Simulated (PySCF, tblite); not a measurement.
# C8H8O: deprotonation, part 2 of 4

tblite 0.8.0 and PySCF 2.14.0. Atoms count from 0. The steps go on from the part before.

## 10. Optimising the geometry with GFN2-xTB

This step treats C₈H₇O−, `C=C=C1C=C(C=C)[CH-]O1`.

What the job is given:

```
{"job": {"kind": "relax", "xc": "GFN2-xTB", "basis": "xTB"}, "charge": -1, "multiplicity": 1}
C     -3.249800     0.616100    -0.723600
C     -2.572300     0.173500     0.318100
C     -1.096300    -0.023200     0.396400
C     -0.392400    -0.468000     1.461500
O      0.937600    -0.536300     1.215300
C      1.098100    -0.093100    -0.102300
C      2.447600    -0.039700    -0.654200
C      3.594700    -0.387100     0.009700
C     -0.116100     0.229400    -0.629800
H     -2.786300     0.902800    -1.659400
H     -4.367500     0.724300    -0.678500
H     -3.113700    -0.110500     1.264500
H     -0.697400    -0.803400     2.502900
H      3.566300    -0.759300     1.035800
H      4.554500    -0.312100    -0.492700
H     -0.306600     0.617000    -1.620900
```

Output:

```text
step      E/eV     max force
  0    -674.81670    2.572
  1    -675.01926    1.735
  2    -675.09668    0.781
  3    -675.14131    0.453
  4    -675.15804    0.395
  5    -675.16618    0.218
  6    -675.17125    0.221
  7    -675.17803    0.243
  8    -675.18272    0.216
  9    -675.18621    0.166
 10    -675.18847    0.109
 11    -675.18973    0.103
 12    -675.19031    0.053
 13    -675.19059    0.045
 14    -675.19081    0.038
 15    -675.19102    0.047
 16    -675.19123    0.036
 17    -675.19139    0.039
 18    -675.19149    0.026
 19    -675.19156    0.020
 20    -675.19163    0.021
 21    -675.19171    0.025
 22    -675.19181    0.037
 23    -675.19195    0.042
 24    -675.19213    0.044
 25    -675.19233    0.046
 26    -675.19254    0.035
 27    -675.19274    0.040
 28    -675.19298    0.046
 29    -675.19336    0.071
 30    -675.19408    0.104
 31    -675.19542    0.171
 32    -675.19752    0.241
 33    -675.20209    0.265
 34    -675.21036    0.327
 35    -675.21645    0.468
 36    -675.23097    0.724
 37    -675.25263    0.514
 38    -675.29176    0.556
 39    -675.31292    0.461
 40    -675.33539    0.839
 41    -675.36820    0.410
 42    -675.39573    0.437
 43    -675.43579    0.383
 44    -675.46775    0.308
 45    -675.48626    0.290
 46    -675.50114    0.268
 47    -675.51040    0.393
 48    -675.52123    0.244
 49    -675.52963    0.199
 50    -675.53863    0.229
 51    -675.54269    0.207
 52    -675.54714    0.152
 53    -675.54982    0.123
 54    -675.55349    0.126
 55    -675.55702    0.131
 56    -675.56040    0.150
 57    -675.56385    0.148
 58    -675.56802    0.166
 59    -675.57310    0.140
 60    -675.57846    0.220
 61    -675.58435    0.176
 62    -675.59130    0.213
 63    -675.60060    0.212
 64    -675.60786    0.220
 65    -675.61276    0.315
 66    -675.61745    0.196
 67    -675.62219    0.196
 68    -675.62738    0.251
 69    -675.62999    0.173
 70    -675.63284    0.152
 71    -675.63397    0.103
 72    -675.63445    0.053
 73    -675.63483    0.064
 74    -675.63521    0.088
 75    -675.63553    0.079
 76    -675.63591    0.058
 77    -675.63617    0.037
 78    -675.63631    0.037
 79    -675.63640    0.034
 80    -675.63650    0.030
 81    -675.63664    0.031
 82    -675.63683    0.036
 83    -675.63703    0.035
 84    -675.63719    0.034
 85    -675.63731    0.026
 86    -675.63741    0.026
 87    -675.63751    0.026
 88    -675.63760    0.023
 89    -675.63767    0.025
 90    -675.63774    0.021
 91    -675.63783    0.020
 92    -675.63795    0.026
 93    -675.63812    0.046
 94    -675.63833    0.058
 95    -675.63861    0.053
 96    -675.63893    0.035
 97    -675.63921    0.031
 98    -675.63938    0.036
 99    -675.63949    0.035
100    -675.63962    0.028
101    -675.63978    0.025
102    -675.63994    0.022
103    -675.64005    0.020
104    -675.64012    0.015
105    -675.64017    0.013
106    -675.64021    0.015
107    -675.64023    0.010
108    -675.64025    0.014
109    -675.64028    0.012
110    -675.64030    0.013
111    -675.64032    0.011
112    -675.64033    0.007
```

Along the way: (not every step is listed)

| step | energy from step 0 (eV) | largest force (eV/Å) |
| --- | --- | --- |
| 0 | 0.0000 | 2.5719 |
| 1 | -0.2026 | 1.7355 |
| 2 | -0.2800 | 0.7807 |
| 3 | -0.3246 | 0.4535 |
| 4 | -0.3413 | 0.3951 |
| 5 | -0.3495 | 0.2181 |
| 6 | -0.3546 | 0.2207 |
| 7 | -0.3613 | 0.2435 |
| 8 | -0.3660 | 0.2164 |
| 17 | -0.3747 | 0.0388 |
| 26 | -0.3758 | 0.0352 |
| 35 | -0.3998 | 0.4676 |
| 44 | -0.6511 | 0.3077 |
| 53 | -0.7331 | 0.1233 |
| 62 | -0.7746 | 0.2133 |
| 71 | -0.8173 | 0.1033 |
| 80 | -0.8198 | 0.0297 |
| 89 | -0.8210 | 0.0245 |
| 98 | -0.8227 | 0.0361 |
| 107 | -0.8235 | 0.0103 |
| 108 | -0.8236 | 0.0140 |
| 109 | -0.8236 | 0.0123 |
| 110 | -0.8236 | 0.0128 |
| 111 | -0.8236 | 0.0110 |
| 112 | -0.8236 | 0.0068 |

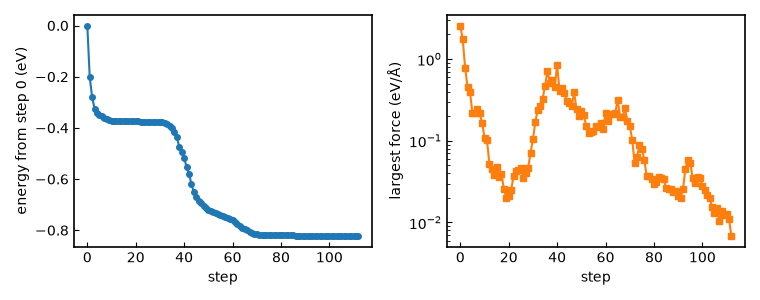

Energy and largest force along the relaxation.

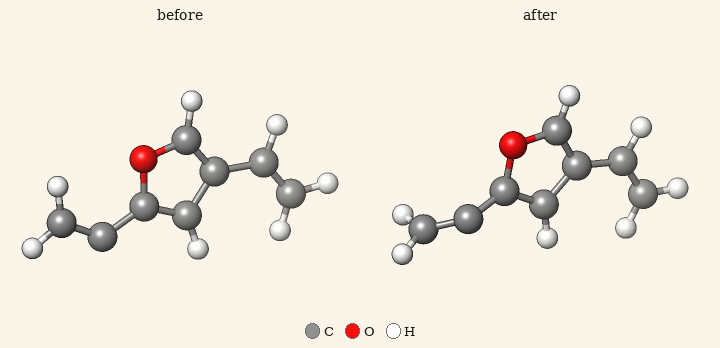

The geometry before (left) and after (right).

Distances of close pairs at the start and the end, largest changes first:

```csv
bond,before (Å),after (Å),change (Å)
C5–C6,1.459,1.382,-0.077
C3–H12,1.136,1.075,-0.061
C6–C7,1.370,1.314,-0.057
C1–C2,1.491,1.440,-0.052
C0–H10,1.124,1.080,-0.044
C5–C8,1.363,1.402,+0.040
C1–H11,1.127,1.088,-0.039
C2–C8,1.441,1.416,-0.026
```

The next job starts from the end point, and lists it.

## 11. Harmonic vibrations with GFN2-xTB

What the job is given:

```
{"job": {"kind": "ir", "xc": "GFN2-xTB", "basis": "xTB"}, "charge": -1, "multiplicity": 1}
C     -3.093491     0.465952    -0.886621
C     -2.533433     0.179734     0.287303
C     -1.123481     0.043964     0.543843
C     -0.587702    -0.259657     1.774388
O      0.778473    -0.327386     1.704806
C      1.140198    -0.057133     0.390113
C      2.456406     0.225103     0.076353
C      3.485136    -0.442074    -0.394910
C     -0.029995     0.179430    -0.345079
H     -2.498263     0.624435    -1.769602
H     -4.163328     0.553228    -1.008168
H     -3.172593     0.027487     1.154479
H     -1.035592    -0.427762     2.736854
H      3.502977    -1.518185    -0.648611
H      4.440851     0.048905    -0.580959
H     -0.065881     0.414524    -1.391429
```

Output:

```text
mode    cm-1     km/mol
  1      85.4      0.21
  2      97.4      0.16
  3     121.7      5.97
  4     189.4      0.83
  5     231.6     20.77
  6     331.2     15.93
  7     359.9      0.53
  8     454.8      4.08
  9     492.8      3.40
 10     540.1      9.66
 11     546.1     15.63
 12     612.3     48.99
 13     647.5      3.52
 14     675.3      2.98
 15     686.9      7.35
 16     697.9      3.39
 17     822.4     17.40
 18     846.8      2.69
 19     900.4     32.27
 20     971.9     14.35
 21    1004.9      6.44
 22    1043.0     21.09
 23    1050.8     83.45
 24    1081.6     73.02
 25    1137.6     25.94
 26    1149.9     48.48
 27    1198.0    111.23
 28    1298.5      4.90
 29    1394.9     64.99
 30    1417.3    366.39
 31    1444.8    165.75
 32    1513.9     51.64
 33    1531.6     96.50
 34    1664.5    132.70
 35    1792.2    168.36
 36    2664.8    525.40
 37    2915.3    406.08
 38    2981.6    108.81
 39    3059.3    134.88
 40    3105.2     93.63
 41    3115.3     62.98
 42    3133.8     65.34
ZPE 305.112  H(298)-E 330.786  G(298)-E 217.777 kJ/mol  S 379.04 J/(mol K)
```

The strongest bands and the atoms that carry them (share of the mass-weighted mode):

```csv
cm⁻¹,km/mol,atoms
1198,111.2,"H12 30 %, C5 22 %, C3 13 %, O4 11 %"
1417,366.4,"C5 21 %, H10 19 %, C8 15 %, H9 14 %"
1445,165.8,"C2 35 %, C8 16 %, H10 12 %"
1664,132.7,"C1 51 %, C0 38 %"
1792,168.4,"C6 59 %, C7 28 %, C5 12 %"
2665,525.4,H13 91 %
2915,406.1,H14 92 %
3059,134.9,H10 90 %
```

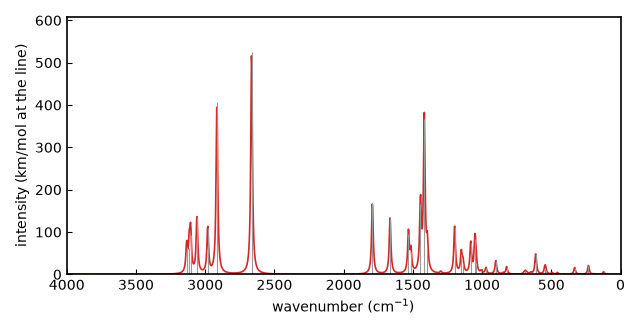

The infrared spectrum from these modes, unscaled. Lines are broadened to a width of 14 cm⁻¹ (Lorentzian).

## 12. Optimising the geometry at BP86-D3(BJ)/def2-SVP

This step treats C8H7O−, `C=C=C1C=C(C=C)[CH-]O1`.

Settings changed since step 11:

```diff
@@ -1,2 +1,2 @@
-{"job": {"kind": "ir", "xc": "GFN2-xTB", "basis": "xTB"}, "charge": -1, "multiplicity": 1}
+{"job": {"xc": "BP86", "basis": "def2-SVP", "d3": "d3bj", "grid": 1, "kind": "geom"}, "charge": -1, "multiplicity": 1}
 C     -3.093491     0.465952    -0.886621
```

Output:

```text
step   0  E = -383.92600977  max force = 0.017401
step   1  E = -383.93413559  max force = 0.003995
step   2  E = -383.93473969  max force = 0.001057
step   3  E = -383.93534429  max force = 0.003585
step   4  E = -383.93567240  max force = 0.002866
step   5  E = -383.93584176  max force = 0.001245
step   6  E = -383.93596721  max force = 0.000532
step   7  E = -383.93600040  max force = 0.000278
step   8  E = -383.93601290  max force = 0.000173
optimisation converged
```

Run time: 3.2 min. Hardware: 1 thread of Intel Xeon at 2.70GHz, shared host; peak memory 0.68 GiB.

Along the way:

| step | energy from step 0 (eV) | largest force component (eV/Å) |
| --- | --- | --- |
| 0 | 0.0000 | 0.8948 |
| 1 | -0.2211 | 0.2054 |
| 2 | -0.2376 | 0.0544 |
| 3 | -0.2540 | 0.1843 |
| 4 | -0.2629 | 0.1474 |
| 5 | -0.2675 | 0.0640 |
| 6 | -0.2710 | 0.0274 |
| 7 | -0.2719 | 0.0143 |
| 8 | -0.2722 | 0.0089 |

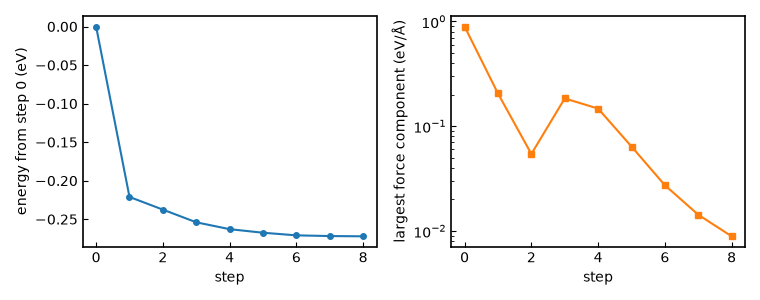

Energy and force, step by step.

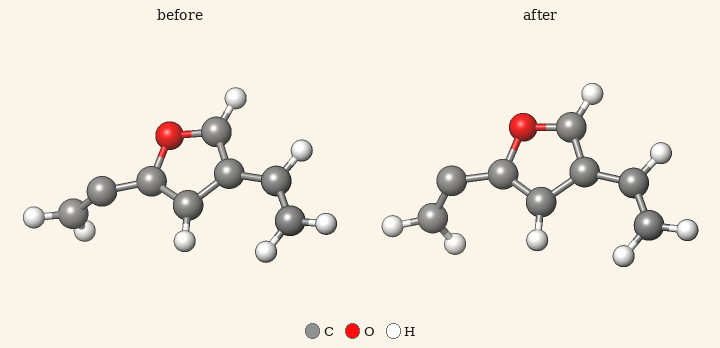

The geometry before (left) and after (right).

Distances of close pairs at the start and the end, largest changes first:

| bond | before (Å) | after (Å) | change (Å) |
| --- | --- | --- | --- |
| C6–C7 | 1.314 | 1.352 | +0.039 |
| C5–C6 | 1.382 | 1.420 | +0.037 |
| O4–C5 | 1.390 | 1.424 | +0.034 |
| C0–C1 | 1.332 | 1.360 | +0.029 |
| C2–C8 | 1.416 | 1.443 | +0.027 |
| C0–H9 | 1.077 | 1.103 | +0.026 |
| C7–H14 | 1.090 | 1.116 | +0.025 |
| C3–H12 | 1.075 | 1.098 | +0.023 |

The end geometry stands in the next job.

```
                         at the end point                value
  point group (found at 0.08 Å tolerance)                   C1
rotational constants (GHz, main isotopes)  4.002, 0.976, 0.799
```

## 13. Single point (C8H7O−, C=C=C1C=C(C=C)[CH-]O1): M06-2X/ma-def2-SVP

Geometry: BP86-D3(BJ)/def2-SVP.

What the job is given:

```
{"job": {"kind": "sp", "xc": "M06-2X", "basis": "ma-def2-SVP", "grid": 3}, "charge": -1, "multiplicity": 1}
C     -3.065007     0.180329    -0.950383
C     -2.498126     0.000502     0.273221
C     -1.082055     0.035092     0.594089
C     -0.574563    -0.131948     1.879162
O      0.781931    -0.050656     1.887286
C      1.224084     0.154918     0.549162
C      2.602258     0.419661     0.334635
C      3.342768    -0.291864    -0.545086
C      0.070549     0.203294    -0.257142
H     -2.449233     0.389228    -1.840738
H     -4.157065     0.126739    -1.092078
H     -3.169196    -0.204365     1.131214
H     -1.064181    -0.324512     2.842905
H      2.983451    -1.214901    -1.080911
H      4.390261    -0.013702    -0.810093
H      0.080522     0.339976    -1.344348
```

Output:

```text
coarse grid: 63928 points
cycle   1  E = -383.6536230966  dE =  1.588e+00  |g| = 5.601e-01  |ddm| = 6.772e+00
cycle   2  E = -383.6482270769  dE =  5.396e-03  |g| = 6.342e-01  |ddm| = 7.048e+00
cycle   3  E = -383.7470360349  dE = -9.881e-02  |g| = 1.020e-01  |ddm| = 5.489e+00
cycle   4  E = -383.7489358864  dE = -1.900e-03  |g| = 6.115e-02  |ddm| = 3.677e-01
cycle   5  E = -383.7498749279  dE = -9.390e-04  |g| = 1.187e-02  |ddm| = 2.070e-01
cycle   6  E = -383.7499118116  dE = -3.688e-05  |g| = 4.511e-03  |ddm| = 5.157e-02
cycle   7  E = -383.7499182790  dE = -6.467e-06  |g| = 1.945e-03  |ddm| = 2.915e-02
final grid: 195688 points
cycle   8  E = -383.7496520392  dE = -3.421e-06  |g| = 2.852e-03  |ddm| = 5.731e-02
cycle   9  E = -383.7496497372  dE =  2.302e-06  |g| = 4.294e-03  |ddm| = 1.912e-02
cycle  10  E = -383.7496544836  dE = -4.746e-06  |g| = 3.387e-04  |ddm| = 9.252e-03
cycle  11  E = -383.7496545187  dE = -3.511e-08  |g| = 1.349e-04  |ddm| = 2.070e-03
cycle  12  E = -383.7496545268  dE = -8.072e-09  |g| = 8.548e-05  |ddm| = 1.106e-03
converged SCF energy = -383.7496545268
```

It took 45 s on 1 thread of Intel Xeon at 2.70GHz, shared host; peak memory 0.76 GiB.

## 14. Relaxing the molecule with GFN2-xTB

This step treats C₈H₇O−, `C=[C-]c1coc(C=C)c1`.

What the job is given:

```
{"job": {"kind": "relax", "xc": "GFN2-xTB", "basis": "xTB"}, "charge": -1, "multiplicity": 1}
C     -3.249800     0.616100    -0.723600
C     -2.572300     0.173500     0.318100
C     -1.096300    -0.023200     0.396400
C     -0.392400    -0.468000     1.461500
O      0.937600    -0.536300     1.215300
C      1.098100    -0.093100    -0.102300
C      2.447600    -0.039700    -0.654200
C      3.594700    -0.387100     0.009700
C     -0.116100     0.229400    -0.629800
H     -2.786300     0.902800    -1.659400
H     -4.367500     0.724300    -0.678500
H     -0.694700    -0.812400     2.486200
H      2.482500     0.316900    -1.668500
H      3.566300    -0.759300     1.035800
H      4.554500    -0.312100    -0.492700
H     -0.306600     0.617000    -1.620900
```

Output:

```text
step      E/eV     max force
  0    -674.72413    2.187
  1    -674.85587    1.320
  2    -674.90103    0.634
  3    -674.94012    0.328
  4    -674.94728    0.204
  5    -674.95024    0.127
  6    -674.95231    0.141
  7    -674.95486    0.163
  8    -674.95690    0.159
  9    -674.95864    0.114
 10    -674.95965    0.078
 11    -674.96022    0.070
 12    -674.96065    0.058
 13    -674.96102    0.054
 14    -674.96127    0.052
 15    -674.96146    0.044
 16    -674.96165    0.039
 17    -674.96186    0.037
 18    -674.96203    0.030
 19    -674.96216    0.028
 20    -674.96229    0.035
 21    -674.96248    0.060
 22    -674.96278    0.066
 23    -674.96315    0.053
 24    -674.96352    0.050
 25    -674.96382    0.038
 26    -674.96403    0.036
 27    -674.96416    0.026
 28    -674.96423    0.023
 29    -674.96428    0.016
 30    -674.96430    0.016
 31    -674.96433    0.014
 32    -674.96435    0.019
 33    -674.96439    0.022
 34    -674.96442    0.018
 35    -674.96447    0.025
 36    -674.96453    0.026
 37    -674.96462    0.035
 38    -674.96473    0.042
 39    -674.96488    0.038
 40    -674.96504    0.042
 41    -674.96526    0.050
 42    -674.96556    0.050
 43    -674.96601    0.061
 44    -674.96673    0.084
 45    -674.96794    0.116
 46    -674.97009    0.156
 47    -674.97395    0.221
 48    -674.98263    0.510
 49    -674.87092    1.685
 50    -675.00336    0.445
 51    -675.01798    0.309
 52    -675.03764    0.767
 53    -675.08129    0.529
 54    -675.11620    0.597
 55    -675.16231    0.899
 56    -675.19425    0.533
 57    -675.22719    0.501
 58    -675.26044    0.775
 59    -675.28457    0.652
 60    -675.30245    0.320
 61    -675.31353    0.404
 62    -675.32445    0.401
 63    -675.33765    0.425
 64    -675.35001    0.218
 65    -675.36055    0.206
 66    -675.37030    0.196
 67    -675.37585    0.269
 68    -675.38023    0.189
 69    -675.38374    0.162
 70    -675.38755    0.206
 71    -675.38993    0.159
 72    -675.39178    0.085
 73    -675.39312    0.103
 74    -675.39413    0.065
 75    -675.39485    0.076
 76    -675.39545    0.055
 77    -675.39598    0.054
 78    -675.39639    0.045
 79    -675.39666    0.045
 80    -675.39682    0.035
 81    -675.39694    0.035
 82    -675.39705    0.032
 83    -675.39717    0.028
 84    -675.39728    0.026
 85    -675.39738    0.028
 86    -675.39749    0.028
 87    -675.39761    0.035
 88    -675.39771    0.029
 89    -675.39779    0.018
 90    -675.39783    0.018
 91    -675.39786    0.018
 92    -675.39789    0.016
 93    -675.39793    0.014
 94    -675.39796    0.016
 95    -675.39801    0.019
 96    -675.39806    0.022
 97    -675.39811    0.020
 98    -675.39817    0.022
 99    -675.39823    0.020
100    -675.39830    0.027
101    -675.39838    0.029
102    -675.39846    0.019
103    -675.39851    0.014
104    -675.39855    0.016
105    -675.39859    0.021
106    -675.39865    0.022
107    -675.39870    0.024
108    -675.39876    0.027
109    -675.39882    0.022
110    -675.39889    0.027
111    -675.39895    0.023
112    -675.39899    0.013
113    -675.39901    0.011
114    -675.39903    0.013
115    -675.39905    0.012
116    -675.39906    0.010
```

Relaxation path: (not every step is listed)

| step | energy from step 0 (eV) | largest force (eV/Å) |
| --- | --- | --- |
| 0 | 0.0000 | 2.1869 |
| 1 | -0.1317 | 1.3203 |
| 2 | -0.1769 | 0.6344 |
| 3 | -0.2160 | 0.3283 |
| 4 | -0.2232 | 0.2036 |
| 5 | -0.2261 | 0.1266 |
| 6 | -0.2282 | 0.1414 |
| 7 | -0.2307 | 0.1635 |
| 8 | -0.2328 | 0.1591 |
| 18 | -0.2379 | 0.0297 |
| 28 | -0.2401 | 0.0229 |
| 38 | -0.2406 | 0.0422 |
| 48 | -0.2585 | 0.5103 |
| 58 | -0.5363 | 0.7747 |
| 68 | -0.6561 | 0.1890 |
| 78 | -0.6723 | 0.0454 |
| 88 | -0.6736 | 0.0292 |
| 98 | -0.6740 | 0.0219 |
| 108 | -0.6746 | 0.0271 |
| 111 | -0.6748 | 0.0230 |
| 112 | -0.6749 | 0.0128 |
| 113 | -0.6749 | 0.0112 |
| 114 | -0.6749 | 0.0125 |
| 115 | -0.6749 | 0.0119 |
| 116 | -0.6749 | 0.0098 |

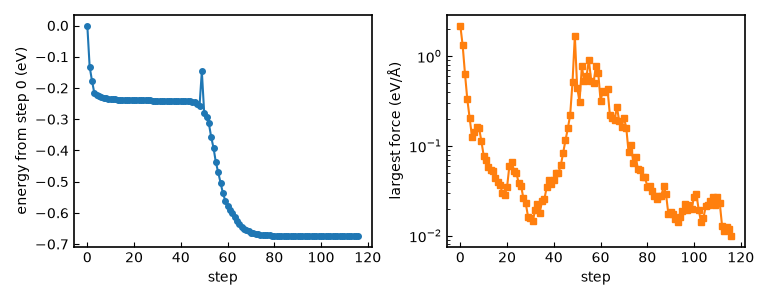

Energy and largest force along the relaxation.

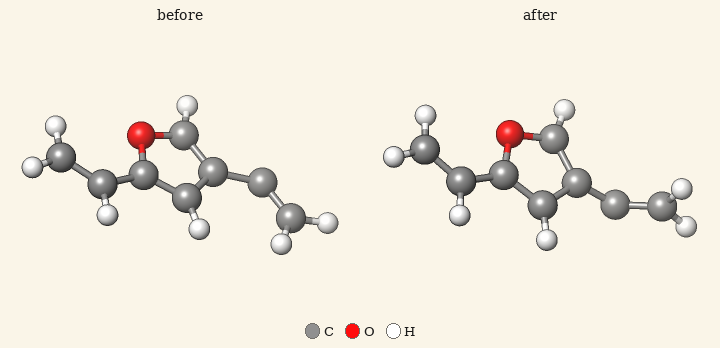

Before and after, at one scale.

Close pairs (by a distance rule), those that changed most:

```
  bond  before (Å)  after (Å)  change (Å)
 C1–C2       1.491      1.389      -0.102
 C2–C3       1.352      1.401      +0.049
C3–H11       1.123      1.075      -0.048
 O4–C5       1.399      1.359      -0.040
C0–H10       1.124      1.092      -0.032
 C5–C6       1.459      1.427      -0.032
 C6–C7       1.370      1.341      -0.029
 C0–H9       1.083      1.109      +0.026
```

The end geometry stands in the next job.

## 15. Harmonic vibrations with GFN2-xTB

What the job is given:

```
{"job": {"kind": "ir", "xc": "GFN2-xTB", "basis": "xTB"}, "charge": -1, "multiplicity": 1}
C     -3.432765     0.661995    -0.426731
C     -2.420931    -0.172622    -0.329206
C     -1.081290    -0.030327     0.007594
C     -0.459705    -0.271643     1.239578
O      0.906703    -0.357263     1.141800
C      1.200454    -0.161793    -0.170663
C      2.555776    -0.177742    -0.617252
C      3.639540    -0.354847     0.152793
C      0.044020     0.037097    -0.890582
H     -3.406021     1.754281    -0.234601
H     -4.425791     0.316672    -0.721429
H     -0.873799    -0.423074     2.219580
H      2.674752    -0.025395    -1.684763
H      3.547755    -0.506796     1.214610
H      4.637333    -0.353280    -0.256859
H     -0.006824     0.213628    -1.950756
```

Output:

```text
mode    cm-1     km/mol
  1      81.0      1.68
  2      96.2      0.25
  3     164.8     14.49
  4     185.9      1.16
  5     232.5      8.28
  6     319.9     16.85
  7     343.9      8.41
  8     454.7      2.33
  9     502.2      9.32
 10     546.9     13.58
 11     559.1      8.27
 12     609.1     41.75
 13     658.9      1.33
 14     683.4      1.54
 15     701.9      3.87
 16     751.7      8.14
 17     770.8     17.05
 18     836.5      3.15
 19     944.0     39.04
 20     955.7      8.64
 21     977.1      8.34
 22    1006.3     28.66
 23    1060.3    172.50
 24    1082.8     45.53
 25    1123.9     55.14
 26    1169.9     81.37
 27    1266.3     93.55
 28    1284.5     17.27
 29    1318.3     84.53
 30    1395.2     33.94
 31    1421.7    423.03
 32    1500.4     44.08
 33    1547.6     68.51
 34    1629.5    454.91
 35    1763.3     83.32
 36    2617.1    657.57
 37    2897.4    522.74
 38    3023.9     60.96
 39    3074.7     83.29
 40    3108.5     98.32
 41    3116.9     89.27
 42    3117.9     47.46
ZPE 304.466  H(298)-E 329.978  G(298)-E 217.741 kJ/mol  S 376.44 J/(mol K)
```

Which atoms move in the most intense modes:

| cm⁻¹ | km/mol | atoms |
| --- | --- | --- |
| 1060 | 172.5 | H9 37 %, H10 27 %, C0 19 %, C1 13 % |
| 1266 | 93.5 | C2 45 %, C8 19 %, C3 14 % |
| 1422 | 423.0 | H14 22 %, H13 15 %, C2 14 %, C3 10 % |
| 1630 | 454.9 | C6 48 %, C7 30 %, C5 11 % |
| 2617 | 657.6 | H9 92 % |
| 2897 | 522.7 | H10 92 % |
| 3108 | 98.3 | H15 82 % |
| 3117 | 89.3 | H11 72 %, H13 15 % |

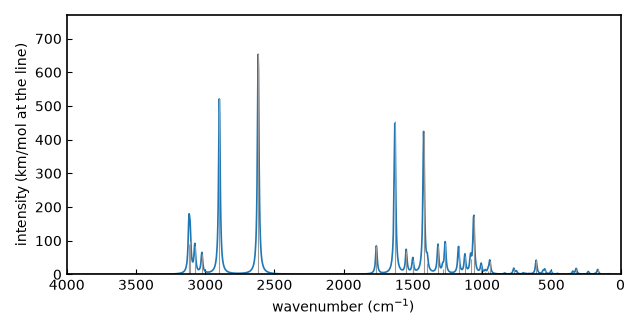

The infrared spectrum from these modes, unscaled. Lines are broadened to a width of 14 cm⁻¹ (Lorentzian).

(Part 2 of 4 ends here.)
